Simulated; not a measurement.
The francium ion Fr²⁺ in the configuration [Xe] 4f14 5d10 6s2 6p5. It is put inside a hard spherical wall of varying radius. Theory: scalar-relativistic Kohn-Sham, r2SCAN, spin-unpolarised, spherical densities, finite nucleus (computed with the in-house radial solver). Wanted, and plotted below: the pressure on the wall (left axis) and the energy above the free species (right axis).

The pressure grows from 0.024 GPa at 7 bohr through 960 GPa at 3 bohr to 230000 GPa at 1.5 bohr, and the energy above the free species from 0.00580 eV through 46.1 eV to 1949 eV. The pressure is −dE/dV with V = 4πR³/3.

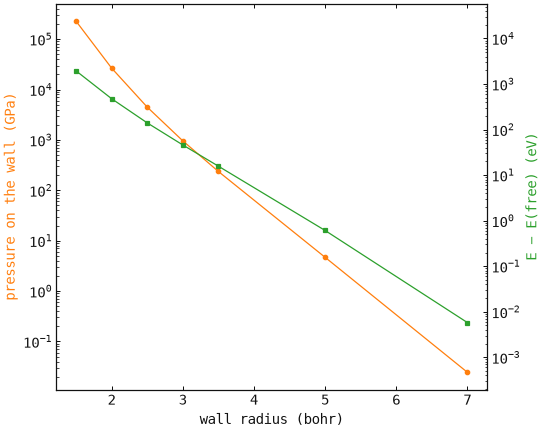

Run times: 9 timed runs behind this took 0.16 to 0.18 s of wall time each (median 0.18 s), on one thread (processor not recorded).
